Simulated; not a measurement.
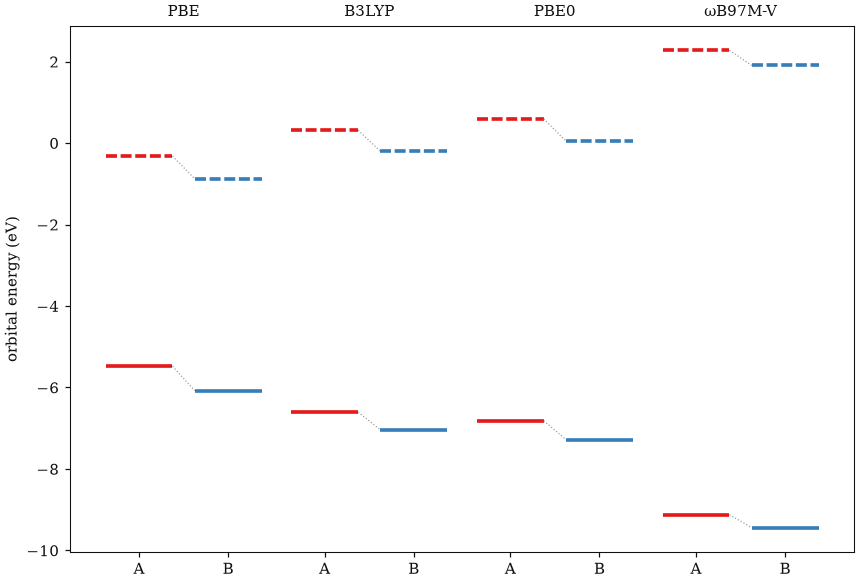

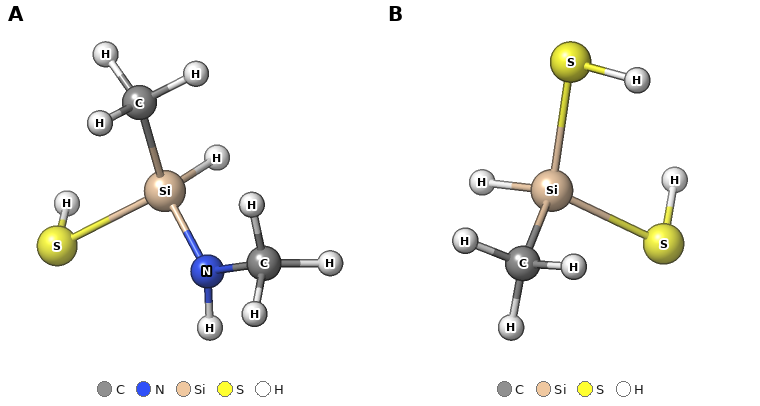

One change: A, C₂H₉NSSi (SMILES CN[Si@H](C)S), becomes B, CH₆S₂Si (SMILES C[SiH](S)S). CH₄N (bound through N) on Si is replaced by SH. HOMO (solid) and LUMO (dashed) computed in def2-TZVPP at PBE0-D4/def2-TZVP geometries, both minima by their frequencies, gas phase. Empty levels above zero depend strongly on the basis.

Question: What does the change do to HOMO and LUMO?

Answer: PBE: the HOMO falls by 0.60 eV, the LUMO falls by 0.56 eV, and the separation goes from 5.16 to 5.20 eV. B3LYP: the HOMO falls by 0.43 eV, the LUMO falls by 0.52 eV, and the separation goes from 6.93 to 6.84 eV. PBE0: the HOMO falls by 0.47 eV, the LUMO falls by 0.55 eV, and the separation goes from 7.41 to 7.33 eV. ωB97M-V: the HOMO falls by 0.32 eV, the LUMO falls by 0.37 eV, and the separation goes from 11.40 to 11.35 eV.

Question: Do the functionals agree on the effect?

Answer: They agree on the direction for both levels; the HOMO shift lies between −0.60 and −0.32 eV and the LUMO shift between −0.56 and −0.37 eV, while the separations themselves differ by up to 6.2 eV between functionals.

Known limits of this run: one conformer of each flexible molecule.
